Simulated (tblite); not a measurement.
# Run report: C₆H₈ (charge +1), geometry relaxation (part 1 of 2)

System: C₆H₈, charge +1, multiplicity 2.
Method: GFN2-xTB geometry optimisation, gas phase (tblite 0.8.0).

It belongs to a series of runs on one base structure; here: electron removed.

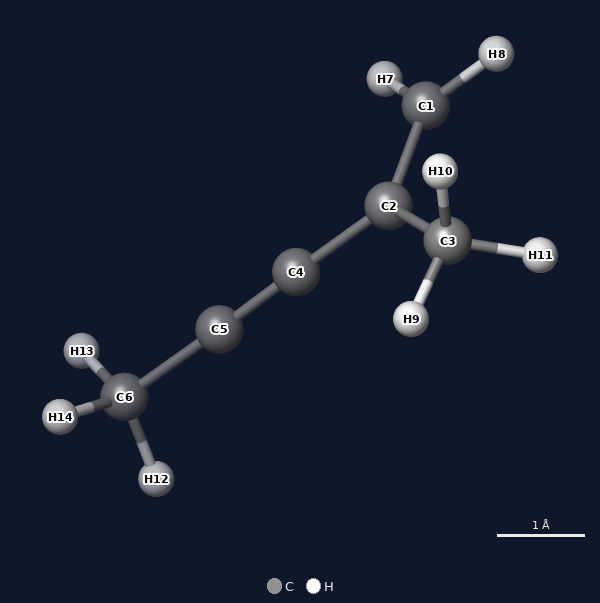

The structure as given in the input (ball-and-stick view, seen at a tilt; atoms are numbered from 1 in the order of the input). Bond lengths as drawn: C–C 1.20 to 1.49 Å and C–H 1.08 to 1.10 Å.

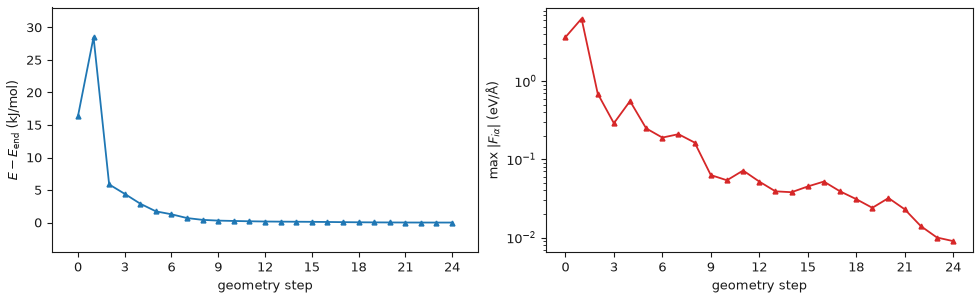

Progress of the relaxation, step by step (steps are counted from 0).

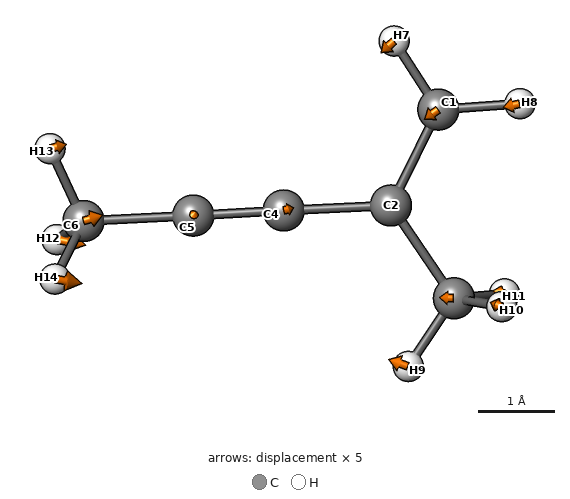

The starting structure with the displacements as orange arrows, magnified 5 times (ball-and-stick view, seen on its broad side). The two geometries are laid on each other by the best rigid fit. The largest move after the best rigid fit is that of H12, 0.082 Å. By element the largest moves are H 0.082 Å, C 0.056 Å. Distances before and after: C1–C2 1.424 → 1.376 Å, C5–C6 1.458 → 1.410 Å, C2–C4 1.425 → 1.391 Å, C4–C5 1.201 → 1.224 Å. Among the angles that change: H13–C6–H14 108.4° → 110.9°, H12–C6–H14 107.8° → 105.7°. Over 24 geometry steps the energy falls by 16.4 kJ/mol. The largest force component goes from 3.7 to 0.009 eV/Å. (Atoms are counted from 1 in the order of the input.)

These pictures come from the run below.

Input
```
{"job": {"kind": "relax", "xc": "GFN2-xTB", "basis": "xTB"}, "charge": 1, "multiplicity": 2}
C     -1.689300     1.458000    -0.161300
C     -1.076900     0.172100    -0.175100
C     -1.928000    -1.053200    -0.197600
C      0.344800     0.083900    -0.145100
C      1.542300    -0.003800    -0.104800
C      2.997200    -0.096800    -0.085200
H     -1.091600     2.362600    -0.138500
H     -2.770900     1.552100    -0.177800
H     -1.334300    -1.970300    -0.200100
H     -2.562300    -1.056500    -1.098600
H     -2.598800    -1.082300     0.671700
H      3.345700    -0.457700     0.892900
H      3.454000     0.882100    -0.257200
H      3.367400    -0.790600    -0.850500
```

The first line tells a small driver script what to run in tblite; the rest is the geometry in Å.

Launch command:
```bash
OMP_NUM_THREADS=1 python <driver script> task.json out
```

What the program printed
```
step      E/eV     max force
  0    -444.87172    3.667
  1    -444.74590    6.336
  2    -444.98049    0.698
  3    -444.99553    0.361
  4    -445.01125    0.560
  5    -445.02341    0.249
  6    -445.02807    0.207
  7    -445.03410    0.217
  8    -445.03696    0.170
  9    -445.03815    0.069
 10    -445.03871    0.058
 11    -445.03922    0.073
 12    -445.03959    0.056
 13    -445.03981    0.039
 14    -445.03994    0.041
 15    -445.04010    0.047
 16    -445.04033    0.053
 17    -445.04060    0.041
 18    -445.04082    0.032
 19    -445.04097    0.032
 20    -445.04109    0.036
 21    -445.04118    0.025
 22    -445.04123    0.015
 23    -445.04125    0.011
 24    -445.04126    0.009
```

Trajectory as extended XYZ (Å, eV, eV/Å), 25 frames, from step=0 to step=24
```
14
Properties=species:S:1:pos:R:3:forces:R:3 step=0 energy=-444.87172
C    -1.6893    1.4580   -0.1613    0.8740  -1.5320  -0.0430
C    -1.0769    0.1721   -0.1751   -0.0650   1.2140   0.1310
C    -1.9280   -1.0532   -0.1976    0.4110   0.0560  -0.1340
C     0.3448    0.0839   -0.1451   -3.4910   0.2290  -0.0750
C     1.5423   -0.0038   -0.1048    3.6530  -0.3180   0.0270
C     2.9972   -0.0968   -0.0852   -1.0880   0.3090  -0.0660
H    -1.0916    2.3626   -0.1385   -0.1180  -0.1950  -0.0040
H    -2.7709    1.5521   -0.1778    0.2740  -0.0630   0.0080
H    -1.3343   -1.9703   -0.2001   -0.0060   0.1770   0.0100
H    -2.5623   -1.0565   -1.0986    0.0880   0.1060   0.3020
H    -2.5988   -1.0823    0.6717    0.0760   0.1490  -0.2230
H     3.3457   -0.4577    0.8929   -0.1880  -0.0700  -0.1650
H     3.4540    0.8821   -0.2572   -0.1800  -0.0180   0.0390
H     3.3674   -0.7906   -0.8505   -0.2400  -0.0450   0.1920
14
Properties=species:S:1:pos:R:3:forces:R:3 step=1 energy=-444.74590
C    -1.6768    1.4362   -0.1619   -0.0780   0.2350  -0.0160
C    -1.0778    0.1894   -0.1732   -0.7330  -0.1740   0.0580
C    -1.9222   -1.0524   -0.1995    0.0150   0.1450  -0.0230
C     0.2949    0.0871   -0.1461    5.9250  -0.3850   0.2100
C     1.5945   -0.0083   -0.1044   -6.3200   0.3880  -0.2250
C     2.9817   -0.0924   -0.0861    0.8810   0.0830  -0.0540
H    -1.0933    2.3598   -0.1386   -0.1860  -0.4120  -0.0110
H    -2.7670    1.5512   -0.1777    0.5480  -0.1660   0.0090
H    -1.3344   -1.9678   -0.1999    0.0920   0.1140   0.0030
H    -2.5610   -1.0550   -1.0943    0.1220   0.0920   0.2260
H    -2.5977   -1.0802    0.6685    0.1670   0.1310  -0.2370
H     3.3430   -0.4587    0.8906   -0.1570  -0.0610  -0.1850
H     3.4515    0.8818   -0.2566   -0.0890   0.0450   0.0350
H     3.3639   -0.7912   -0.8478   -0.1880  -0.0350   0.2100
14
Properties=species:S:1:pos:R:3:forces:R:3 step=2 energy=-444.98049
C    -1.6762    1.4357   -0.1620   -0.0070   0.1460  -0.0120
C    -1.0823    0.1898   -0.1727    0.3010  -0.3160   0.0660
C    -1.9216   -1.0514   -0.1998    0.1860   0.1970  -0.0030
C     0.3262    0.0851   -0.1450    0.4580   0.0130   0.0520
C     1.5611   -0.0064   -0.1057   -0.6930   0.0230  -0.0800
C     2.9857   -0.0915   -0.0865   -0.2830   0.1000  -0.0380
H    -1.0946    2.3571   -0.1387   -0.1290  -0.3350  -0.0090
H    -2.7634    1.5501   -0.1776    0.4460  -0.1470   0.0060
H    -1.3339   -1.9669   -0.1999    0.1030   0.1100   0.0020
H    -2.5602   -1.0543   -1.0926    0.0620   0.0950   0.1740
H    -2.5966   -1.0792    0.6668    0.1070   0.1290  -0.1970
H     3.3418   -0.4592    0.8893   -0.1880  -0.0490  -0.1680
H     3.4507    0.8821   -0.2564   -0.1410   0.0610   0.0250
H     3.3625   -0.7915   -0.8463   -0.2220  -0.0260   0.1820
14
Properties=species:S:1:pos:R:3:forces:R:3 step=3 energy=-444.99553
C    -1.6760    1.4374   -0.1622    0.2150  -0.2900  -0.0080
C    -1.0772    0.1854   -0.1717    0.1040   0.0530   0.0530
C    -1.9185   -1.0483   -0.1999    0.1920   0.0730  -0.0040
C     0.3291    0.0856   -0.1443   -0.2700   0.0460   0.0260
C     1.5547   -0.0063   -0.1068    0.1540  -0.0270  -0.0480
C     2.9803   -0.0899   -0.0871   -0.2570   0.0950  -0.0300
H    -1.0966    2.3519   -0.1388   -0.0130  -0.1510  -0.0050
H    -2.7565    1.5479   -0.1776    0.2350  -0.1260   0.0010
H    -1.3323   -1.9651   -0.1999    0.0960   0.1020   0.0010
H    -2.5593   -1.0528   -1.0898    0.0540   0.1070   0.1310
H    -2.5950   -1.0772    0.6638    0.0860   0.1340  -0.1440
H     3.3389   -0.4599    0.8866   -0.2020  -0.0390  -0.1480
H     3.4485    0.8830   -0.2560   -0.1660   0.0450   0.0220
H     3.3590   -0.7919   -0.8435   -0.2280  -0.0220   0.1530
14
Properties=species:S:1:pos:R:3:forces:R:3 step=4 energy=-445.01125
C    -1.6705    1.4313   -0.1626    0.1820  -0.2200   0.0040
C    -1.0720    0.1840   -0.1696    0.0330   0.0190   0.0210
C    -1.9117   -1.0443   -0.2002    0.1190  -0.0290   0.0010
C     0.3291    0.0867   -0.1431   -0.5570   0.0540   0.0120
C     1.5493   -0.0067   -0.1089    0.5400  -0.0330  -0.0190
C     2.9710   -0.0863   -0.0883   -0.1160   0.0600  -0.0190
H    -1.0986    2.3443   -0.1390    0.1050  -0.0030  -0.0020
H    -2.7456    1.5432   -0.1774    0.0510  -0.1260  -0.0050
H    -1.3289   -1.9614   -0.1998    0.1210   0.0510  -0.0010
H    -2.5572   -1.0492   -1.0845    0.0460   0.1120   0.0520
H    -2.5917   -1.0725    0.6580    0.0580   0.1260  -0.0550
H     3.3320   -0.4615    0.8812   -0.2000  -0.0310  -0.0830
H     3.4430    0.8847   -0.2551   -0.1740   0.0530   0.0110
H     3.3511   -0.7928   -0.8377   -0.2090  -0.0320   0.0820
14
Properties=species:S:1:pos:R:3:forces:R:3 step=5 energy=-445.02341
C    -1.6626    1.4236   -0.1629    0.1010  -0.1000   0.0160
C    -1.0663    0.1806   -0.1671   -0.0880   0.0410  -0.0140
C    -1.9028   -1.0406   -0.2004   -0.0050  -0.1440   0.0010
C     0.3258    0.0885   -0.1413   -0.1470  -0.0020   0.0120
C     1.5465   -0.0071   -0.1117    0.2490   0.0120  -0.0020
C     2.9607   -0.0815   -0.0900    0.0560   0.0140  -0.0070
H    -1.0985    2.3359   -0.1393    0.2140   0.1260   0.0010
H    -2.7328    1.5356   -0.1774   -0.1260  -0.1150  -0.0110
H    -1.3227   -1.9567   -0.1998    0.1400  -0.0250  -0.0030
H    -2.5540   -1.0431   -1.0780    0.0400   0.0990  -0.0440
H    -2.5870   -1.0651    0.6509    0.0240   0.0970   0.0560
H     3.3207   -0.4638    0.8740   -0.1650  -0.0290   0.0280
H     3.4337    0.8877   -0.2541   -0.1420   0.0820  -0.0070
H     3.3386   -0.7944   -0.8301   -0.1510  -0.0570  -0.0270
14
Properties=species:S:1:pos:R:3:forces:R:3 step=6 energy=-445.02807
C    -1.6584    1.4199   -0.1627   -0.0020   0.0880   0.0180
C    -1.0653    0.1795   -0.1663   -0.0320  -0.0380  -0.0200
C    -1.8996   -1.0414   -0.2005   -0.0360  -0.1130   0.0040
C     0.3250    0.0889   -0.1403    0.0020  -0.0240   0.0100
C     1.5464   -0.0069   -0.1129    0.0660   0.0310   0.0040
C     2.9577   -0.0794   -0.0907    0.0860  -0.0060  -0.0050
H    -1.0952    2.3344   -0.1394    0.1900   0.0820   0.0000
H    -2.7296    1.5308   -0.1776   -0.1030  -0.1030  -0.0100
H    -1.3180   -1.9553   -0.1998    0.1310  -0.0560  -0.0030
H    -2.5521   -1.0393   -1.0763    0.0350   0.0730  -0.0740
H    -2.5848   -1.0607    0.6491    0.0130   0.0650   0.0870
H     3.3138   -0.4651    0.8718   -0.1310  -0.0260   0.0720
H     3.4280    0.8903   -0.2538   -0.1070   0.0870  -0.0150
H     3.3315   -0.7961   -0.8277   -0.1100  -0.0600  -0.0670
14
Properties=species:S:1:pos:R:3:forces:R:3 step=7 energy=-445.03410
C    -1.6534    1.4180   -0.1621   -0.0670   0.1610   0.0130
C    -1.0640    0.1765   -0.1658   -0.0060  -0.0030  -0.0190
C    -1.8961   -1.0446   -0.2005   -0.0400  -0.0330   0.0070
C     0.3242    0.0888   -0.1388    0.2100  -0.0540   0.0030
C     1.5471   -0.0058   -0.1144   -0.2030   0.0520   0.0090
C     2.9554   -0.0769   -0.0919    0.0610  -0.0280  -0.0010
H    -1.0868    2.3337   -0.1396    0.1150   0.0000   0.0000
H    -2.7271    1.5219   -0.1780   -0.0390  -0.0580  -0.0080
H    -1.3088   -1.9549   -0.1999    0.0720  -0.0650  -0.0030
H    -2.5488   -1.0325   -1.0756    0.0350   0.0160  -0.0860
H    -2.5815   -1.0534    0.6487    0.0120   0.0030   0.0970
H     3.3015   -0.4676    0.8706   -0.0690  -0.0140   0.1090
H     3.4180    0.8958   -0.2538   -0.0410   0.0670  -0.0210
H     3.3194   -0.7996   -0.8261   -0.0410  -0.0440  -0.1020
14
Properties=species:S:1:pos:R:3:forces:R:3 step=8 energy=-445.03696
C    -1.6515    1.4189   -0.1615   -0.0670   0.1410   0.0050
C    -1.0638    0.1759   -0.1659    0.0260   0.0040  -0.0090
C    -1.8951   -1.0472   -0.2003   -0.0080   0.0350   0.0070
C     0.3248    0.0879   -0.1381    0.1160  -0.0440  -0.0040
C     1.5470   -0.0044   -0.1148   -0.1640   0.0420   0.0120
C     2.9553   -0.0761   -0.0925    0.0100  -0.0310   0.0020
H    -1.0797    2.3340   -0.1396    0.0460  -0.0560   0.0010
H    -2.7273    1.5163   -0.1784    0.0180  -0.0180  -0.0040
H    -1.3027   -1.9559   -0.2001    0.0110  -0.0290  -0.0010
H    -2.5464   -1.0286   -1.0771    0.0410  -0.0220  -0.0590
H    -2.5797   -1.0497    0.6505    0.0250  -0.0350   0.0660
H     3.2939   -0.4691    0.8722   -0.0370   0.0030   0.0870
H     3.4120    0.8998   -0.2542   -0.0080   0.0200  -0.0170
H     3.3125   -0.8023   -0.8274   -0.0090  -0.0120  -0.0850
14
Properties=species:S:1:pos:R:3:forces:R:3 step=9 energy=-445.03815
C    -1.6517    1.4212   -0.1611   -0.0170   0.0350   0.0000
C    -1.0636    0.1763   -0.1662    0.0040   0.0360   0.0000
C    -1.8949   -1.0480   -0.2001    0.0140   0.0480   0.0050
C     0.3250    0.0868   -0.1379    0.0180  -0.0240  -0.0070
C     1.5465   -0.0032   -0.1146   -0.0630   0.0260   0.0100
C     2.9556   -0.0765   -0.0926   -0.0260  -0.0230   0.0050
H    -1.0756    2.3337   -0.1396    0.0180  -0.0500   0.0020
H    -2.7278    1.5139   -0.1787    0.0240   0.0110  -0.0020
H    -1.3000   -1.9569   -0.2001   -0.0250   0.0120   0.0000
H    -2.5447   -1.0275   -1.0790    0.0470  -0.0350  -0.0260
H    -2.5785   -1.0489    0.6528    0.0380  -0.0450   0.0300
H     3.2901   -0.4695    0.8746   -0.0270   0.0160   0.0450
H     3.4094    0.9018   -0.2547    0.0000  -0.0210  -0.0100
H     3.3095   -0.8035   -0.8297   -0.0040   0.0150  -0.0510
14
Properties=species:S:1:pos:R:3:forces:R:3 step=10 energy=-445.03871
C    -1.6521    1.4226   -0.1610    0.0090  -0.0140  -0.0030
C    -1.0637    0.1774   -0.1664   -0.0030   0.0240   0.0040
C    -1.8948   -1.0475   -0.1999    0.0180   0.0340   0.0030
C     0.3250    0.0860   -0.1381   -0.0540  -0.0050  -0.0080
C     1.5459   -0.0023   -0.1143    0.0180   0.0130   0.0070
C     2.9554   -0.0772   -0.0925   -0.0330  -0.0150   0.0040
H    -1.0736    2.3329   -0.1396    0.0130  -0.0270   0.0020
H    -2.7279    1.5133   -0.1788    0.0150   0.0240  -0.0010
H    -1.2997   -1.9571   -0.2002   -0.0310   0.0330   0.0010
H    -2.5432   -1.0279   -1.0804    0.0450  -0.0330  -0.0050
H    -2.5774   -1.0496    0.6544    0.0410  -0.0400   0.0070
H     3.2884   -0.4693    0.8765   -0.0270   0.0200   0.0130
H     3.4085    0.9020   -0.2551   -0.0020  -0.0410  -0.0040
H     3.3086   -0.8037   -0.8317   -0.0090   0.0280  -0.0220
```

The GFN2-xTB geometry optimisation behind this (14 atoms in its input) took 0.11 s of wall time on one thread of Arm Neoverse V1, with a peak memory of 0.18 GiB. The host was shared, so the time is rough.
